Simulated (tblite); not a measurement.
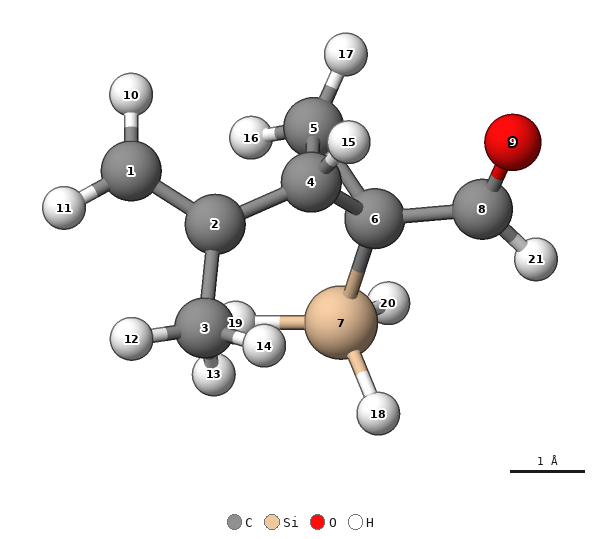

**Figure 1.** The input geometry (ball-and-stick view, seen at a tilt; atoms are numbered from 1 in the order of the input). Bond lengths as drawn: C–C 1.36 to 1.52 Å, C–H 1.08 to 1.14 Å, C–O 1.23 Å, C–Si 1.85 Å and H–Si 1.45 to 1.48 Å.

**Geometry relaxation of C7H12OSi**

- system: C7H12OSi
- method: GFN2-xTB geometry optimisation, gas phase (tblite 0.8.0)

It belongs to a series of runs on one base structure; here: H on C replaced by isopropenyl.

The input
```
{"job": {"kind": "relax", "xc": "GFN2-xTB", "basis": "xTB"}, "charge": 0, "multiplicity": 1}
C      1.965600    -1.426700     0.847300
C      1.365500    -0.296900     0.384800
C      2.027900     0.368800    -0.773200
C      0.147600     0.253500     1.005600
C     -0.959500    -0.755400     1.218200
C     -1.135300     0.436100     0.297500
Si    -1.390300    -0.027500    -1.477000
C     -1.957200     1.600000     0.743300
O     -1.864600     1.990700     1.908900
H      1.564500    -1.983300     1.689200
H      2.854400    -1.759200     0.329100
H      3.060300    -0.030100    -0.902500
H      1.395800     0.165100    -1.662300
H      2.069400     1.479200    -0.593100
H      0.341700     0.926800     1.899000
H     -0.885700    -1.739800     0.693600
H     -1.411900    -0.788400     2.209200
H     -1.115000     1.112800    -2.334100
H     -0.606300    -1.214700    -1.798800
H     -2.815500    -0.409300    -1.601200
H     -2.660200     2.115200     0.070700
```

The first line tells a small driver script what to run in tblite; the rest is the geometry in Å.

Launched with:
```bash
OMP_NUM_THREADS=1 python <driver script> task.json out
```

Output
```
step      E/eV     max force
  0    -729.67928    2.774
  1    -729.86622    2.960
  2    -729.98950    0.798
  3    -730.03863    0.759
  4    -730.06940    0.601
  5    -730.09334    0.416
  6    -730.11789    0.327
  7    -730.13128    0.306
  8    -730.14205    0.270
  9    -730.15113    0.224
 10    -730.15991    0.205
 11    -730.16724    0.209
 12    -730.17319    0.198
 13    -730.17806    0.185
 14    -730.18296    0.166
 15    -730.18835    0.179
 16    -730.19359    0.166
 17    -730.19764    0.138
 18    -730.20014    0.100
 19    -730.20166    0.093
 20    -730.20295    0.094
 21    -730.20440    0.093
 22    -730.20587    0.078
 23    -730.20709    0.075
 24    -730.20803    0.068
 25    -730.20894    0.073
 26    -730.20999    0.086
 27    -730.21122    0.078
 28    -730.21253    0.080
 29    -730.21382    0.070
 30    -730.21507    0.078
 31    -730.21627    0.074
 32    -730.21744    0.088
 33    -730.21864    0.082
 34    -730.21995    0.085
 35    -730.22128    0.094
 36    -730.22250    0.081
 37    -730.22360    0.090
 38    -730.22473    0.115
 39    -730.22605    0.114
 40    -730.22761    0.108
 41    -730.22928    0.095
 42    -730.23090    0.087
 43    -730.23241    0.102
 44    -730.23384    0.114
 45    -730.23527    0.091
 46    -730.23682    0.090
 47    -730.23861    0.084
 48    -730.24073    0.122
 49    -730.24311    0.147
 50    -730.24544    0.118
 51    -730.24740    0.109
 52    -730.24898    0.096
 53    -730.25033    0.087
 54    -730.25151    0.087
 55    -730.25253    0.071
 56    -730.25336    0.105
 57    -730.25410    0.091
 58    -730.25497    0.078
 59    -730.25617    0.074
 60    -730.25675    0.061
 61    -730.25754    0.060
 62    -730.25808    0.060
 63    -730.25879    0.061
 64    -730.25959    0.067
 65    -730.26039    0.067
 66    -730.26096    0.060
 67    -730.26143    0.051
 68    -730.26195    0.048
 69    -730.26249    0.046
 70    -730.26287    0.033
 71    -730.26310    0.034
 72    -730.26333    0.039
 73    -730.26370    0.051
 74    -730.26424    0.065
 75    -730.26480    0.059
 76    -730.26525    0.039
 77    -730.26559    0.039
 78    -730.26593    0.052
 79    -730.26633    0.053
 80    -730.26679    0.046
 81    -730.26721    0.044
 82    -730.26763    0.046
 83    -730.26809    0.043
 84    -730.26852    0.046
 85    -730.26887    0.039
 86    -730.26913    0.031
 87    -730.26932    0.023
 88    -730.26946    0.028
 89    -730.26959    0.033
 90    -730.26977    0.032
 91    -730.26997    0.033
 92    -730.27018    0.030
 93    -730.27033    0.031
 94    -730.27047    0.029
 95    -730.27060    0.026
 96    -730.27073    0.024
 97    -730.27084    0.028
 98    -730.27094    0.030
 99    -730.27102    0.022
100    -730.27109    0.017
101    -730.27114    0.016
102    -730.27120    0.022
103    -730.27128    0.031
104    -730.27140    0.025
105    -730.27151    0.024
106    -730.27160    0.023
107    -730.27167    0.026
108    -730.27173    0.022
109    -730.27180    0.017
110    -730.27187    0.016
111    -730.27195    0.020
112    -730.27206    0.033
113    -730.27223    0.040
114    -730.27242    0.041
115    -730.27265    0.043
116    -730.27285    0.043
117    -730.27300    0.026
118    -730.27306    0.011
119    -730.27309    0.008
```

Trajectory as extended XYZ (Å, eV, eV/Å), 5 of the 120 frames kept, from step=0 to step=119
```
21
Properties=species:S:1:pos:R:3:forces:R:3 step=0 energy=-729.67928
C     1.9656   -1.4267    0.8473   -1.0740   1.3880  -0.3710
C     1.3655   -0.2969    0.3848    1.6550  -1.6600   0.5020
C     2.0279    0.3688   -0.7732   -0.0180   0.9450  -0.2270
C     0.1476    0.2535    1.0056    0.5940  -0.7360   1.6590
C    -0.9595   -0.7554    1.2182    0.2970  -0.1580   0.2630
C    -1.1353    0.4361    0.2975   -1.2460   0.9580  -0.5500
Si   -1.3903   -0.0275   -1.4770   -0.5630  -0.4000  -0.7580
C    -1.9572    1.6000    0.7433    0.6810  -0.0970   2.6870
O    -1.8646    1.9907    1.9089   -0.3580  -0.1880  -1.6160
H     1.5645   -1.9833    1.6892    0.2600   0.0910  -0.3380
H     2.8544   -1.7592    0.3291   -0.1550  -0.2100   0.4170
H     3.0603   -0.0301   -0.9025   -0.8870   0.4340  -0.1230
H     1.3958    0.1651   -1.6623    0.6580   0.3370   0.2460
H     2.0694    1.4792   -0.5931    0.0140  -1.0040  -0.3620
H     0.3417    0.9268    1.8990   -0.3050  -0.6170  -1.1340
H    -0.8857   -1.7398    0.6936   -0.0180   0.9620   0.7030
H    -1.4119   -0.7884    2.2092   -0.1470   0.0720  -0.4700
H    -1.1150    1.1128   -2.3341    0.1010   0.1180  -0.1570
H    -0.6063   -1.2147   -1.7988    0.0910  -0.0150  -0.0870
H    -2.8155   -0.4093   -1.6012    0.2050   0.0950  -0.0120
H    -2.6602    2.1152    0.0707    0.2180  -0.3130  -0.2730
21
Properties=species:S:1:pos:R:3:forces:R:3 step=30 energy=-730.21507
C     1.9887   -1.4880    0.8117   -0.0170   0.0070  -0.0270
C     1.4118   -0.3817    0.3660   -0.0120   0.0430  -0.0330
C     1.9897    0.4541   -0.7359    0.0260   0.0100  -0.0090
C     0.1807    0.1432    1.0163   -0.0500   0.0220  -0.0500
C    -0.9751   -0.7209    1.3240   -0.0120  -0.0090   0.0060
C    -1.1421    0.3766    0.2748   -0.0040   0.0480  -0.0010
Si   -1.4359   -0.0754   -1.5368   -0.0050  -0.0120   0.0520
C    -1.8814    1.5478    0.7766   -0.0120  -0.0200  -0.0390
O    -1.8214    1.9824    1.8991    0.0040   0.0170  -0.0070
H     1.5653   -2.0605    1.6202    0.0040   0.0020  -0.0340
H     2.9133   -1.8542    0.3973   -0.0300  -0.0020  -0.0130
H     3.0081    0.1455   -0.9607   -0.0050   0.0260   0.0220
H     1.3957    0.3533   -1.6456   -0.0020   0.0180   0.0580
H     1.9850    1.5061   -0.4515    0.0190  -0.0360  -0.0080
H     0.3842    0.9376    1.7334    0.0260  -0.0620   0.0140
H    -0.9769   -1.7352    0.9565    0.0570  -0.0520  -0.0100
H    -1.4897   -0.5895    2.2636   -0.0530   0.0450   0.0270
H    -1.0756    1.0764   -2.3688   -0.0110  -0.0080   0.0060
H    -0.6350   -1.2407   -1.9060    0.0140  -0.0200   0.0380
H    -2.8574   -0.3898   -1.7039    0.0170   0.0120   0.0150
H    -2.5410    2.0300    0.0240    0.0490  -0.0290  -0.0080
21
Properties=species:S:1:pos:R:3:forces:R:3 step=60 energy=-730.25675
C     1.8651   -1.5812    0.5461   -0.0010  -0.0060  -0.0140
C     1.3841   -0.3651    0.3388   -0.0390   0.0060   0.0380
C     2.0139    0.6246   -0.5932    0.0000  -0.0280   0.0140
C     0.1885    0.1526    1.0502   -0.0100   0.0000   0.0210
C    -0.9771   -0.6735    1.4140   -0.0030  -0.0080   0.0270
C    -1.1366    0.3618    0.3040   -0.0160  -0.0500  -0.0150
Si   -1.4039   -0.2585   -1.4572    0.0230  -0.0100  -0.0560
C    -1.8428    1.5938    0.6749    0.0250   0.0030   0.0300
O    -1.8681    2.0925    1.7719    0.0070  -0.0200   0.0070
H     1.4037   -2.2712    1.2321   -0.0120   0.0220  -0.0150
H     2.7517   -1.9308    0.0446   -0.0020   0.0050  -0.0040
H     3.0097    0.3091   -0.8884    0.0350   0.0000  -0.0110
H     1.4000    0.7272   -1.4869    0.0050   0.0110  -0.0380
H     2.0678    1.6020   -0.1178    0.0520   0.0150   0.0010
H     0.4202    0.9648    1.7357   -0.0060   0.0260  -0.0200
H    -0.9973   -1.7104    1.1125   -0.0050   0.0160   0.0000
H    -1.4792   -0.4675    2.3481   -0.0130   0.0060   0.0100
H    -1.0041    0.7845   -2.4068   -0.0260   0.0110   0.0080
H    -0.6051   -1.4621   -1.6781   -0.0070   0.0030   0.0160
H    -2.8305   -0.5503   -1.6147    0.0180  -0.0130   0.0010
H    -2.3691    2.0745   -0.1755   -0.0270   0.0110  -0.0020
21
Properties=species:S:1:pos:R:3:forces:R:3 step=89 energy=-730.26959
C     1.7728   -1.5963    0.4393    0.0060  -0.0240  -0.0110
C     1.3707   -0.3407    0.3146   -0.0020   0.0200   0.0010
C     2.0974    0.6609   -0.5325    0.0030   0.0040   0.0080
C     0.1866    0.1958    1.0289   -0.0060  -0.0010   0.0060
C    -0.9574   -0.6319    1.4573   -0.0030   0.0040   0.0010
C    -1.1642    0.3455    0.3064    0.0080   0.0090   0.0040
Si   -1.4047   -0.3254   -1.4417   -0.0090   0.0000   0.0100
C    -1.8857    1.5758    0.6576    0.0220   0.0100  -0.0220
O    -1.9123    2.0904    1.7472    0.0070  -0.0160   0.0110
H     1.2536   -2.3083    1.0568    0.0020   0.0050   0.0160
H     2.6495   -1.9602   -0.0682    0.0110  -0.0040  -0.0130
H     3.0455    0.2617   -0.8827   -0.0100  -0.0020  -0.0060
H     1.4905    0.9300   -1.3975   -0.0090  -0.0080   0.0170
H     2.2848    1.5713    0.0352    0.0100   0.0000   0.0030
H     0.4221    1.0473    1.6631   -0.0190   0.0010  -0.0010
H    -0.9715   -1.6816    1.2066    0.0040   0.0030  -0.0030
H    -1.4405   -0.3890    2.3933   -0.0070   0.0100  -0.0120
H    -1.0737    0.7340   -2.3981    0.0010   0.0010  -0.0030
H    -0.5397   -1.4852   -1.6359    0.0060   0.0000  -0.0140
H    -2.8069   -0.7148   -1.6004   -0.0040   0.0040   0.0140
H    -2.4259    2.0376   -0.1951   -0.0090  -0.0160  -0.0060
21
Properties=species:S:1:pos:R:3:forces:R:3 step=119 energy=-730.27309
C     1.7664   -1.6007    0.4311    0.0000   0.0030  -0.0010
C     1.3742   -0.3400    0.3224    0.0020  -0.0030   0.0030
C     2.1115    0.6708   -0.5032    0.0020   0.0050  -0.0020
C     0.1873    0.1986    1.0296    0.0010   0.0010  -0.0010
C    -0.9614   -0.6236    1.4542    0.0010   0.0000   0.0010
C    -1.1546    0.3460    0.2931   -0.0040  -0.0040   0.0010
Si   -1.4081   -0.3440   -1.4453    0.0020   0.0030  -0.0010
C    -1.8797    1.5771    0.6319    0.0010   0.0020   0.0030
O    -1.8628    2.1305    1.7027   -0.0040  -0.0010  -0.0020
H     1.2407   -2.3145    1.0411    0.0060  -0.0010   0.0050
H     2.6426   -1.9646   -0.0779   -0.0020  -0.0010  -0.0050
H     2.9915    0.2330   -0.9661   -0.0030  -0.0060   0.0000
H     1.4591    1.0611   -1.2842   -0.0020  -0.0010   0.0020
H     2.4222    1.5101    0.1183   -0.0010  -0.0020   0.0010
H     0.4134    1.0572    1.6573    0.0020   0.0010   0.0030
H    -0.9758   -1.6751    1.2112    0.0000   0.0000  -0.0030
H    -1.4546   -0.3716    2.3824    0.0000   0.0030   0.0010
H    -1.1382    0.7240   -2.4112   -0.0020   0.0020  -0.0040
H    -0.5091   -1.4718   -1.6692    0.0010   0.0000   0.0030
H    -2.8017   -0.7795   -1.5548   -0.0010  -0.0020  -0.0050
H    -2.4719    1.9940   -0.2091    0.0000   0.0010   0.0000
```

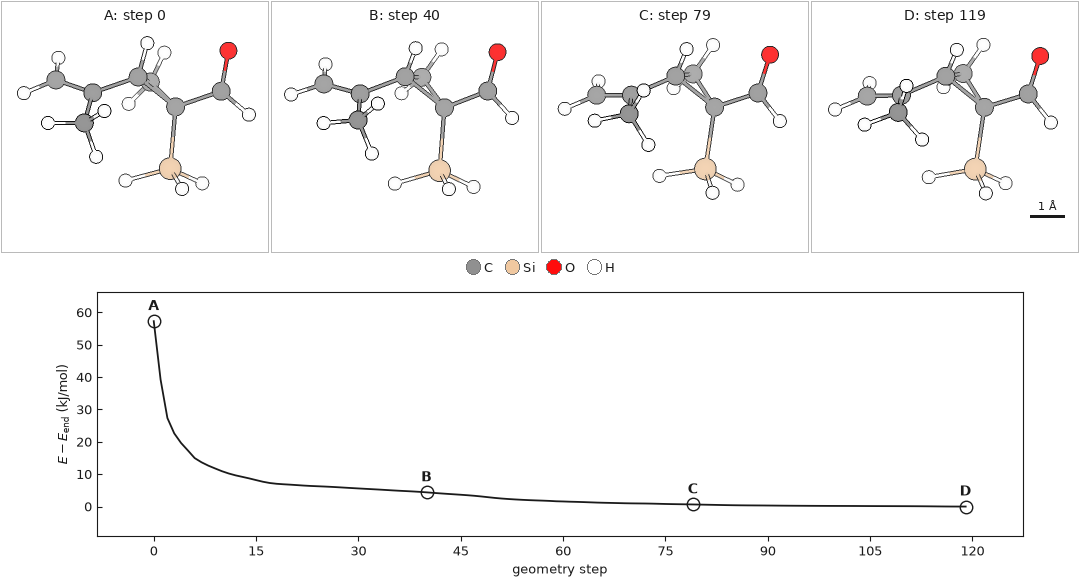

**Figure 2.** Frames of the relaxation (ball-and-stick view, seen at a tilt) above the curves, on which the letters mark them (steps are counted from 0).

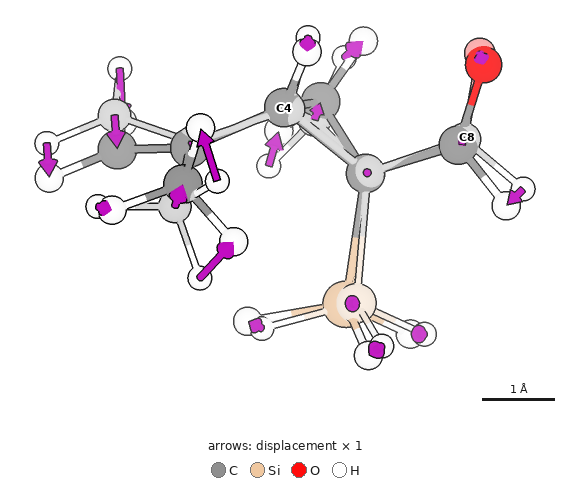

**Figure 3.** Start (faint) and end (solid) with the displacements as pink arrows, at true length (ball-and-stick view, seen at a tilt). The two geometries are laid on each other by the best rigid fit. Over 119 geometry steps the energy falls by 57.3 kJ/mol. The largest force component goes from 2.7 to 0.006 eV/Å. H13 moves most after the best rigid fit: 0.97 Å. Largest moves by element: H 0.97 Å, C 0.51 Å, Si 0.31 Å, O 0.24 Å. Among the contacts that change: C4–C6 1.477 → 1.538 Å, C4–H15 1.135 → 1.087 Å, C5–H16 1.118 → 1.079 Å, C4–C5 1.513 → 1.475 Å. Among the angles that change: C2–C4–C5 114.5° → 123.9°, C6–C8–H21 122.3° → 113.8°, C3–C2–C4 121.8° → 114.3°. (Atoms are counted from 1 in the order of the input.)

Results in brief

| quantity | value |
| --- | --- |
| outcome | converged |
| total energy | −730.2731 eV |
| hardware | 1 CPU thread, shared host |
| wall time | 0.83 s |
| peak memory | 0.18 GiB |

Hardware used: one thread of Arm Neoverse V2. The machine was shared with other jobs.
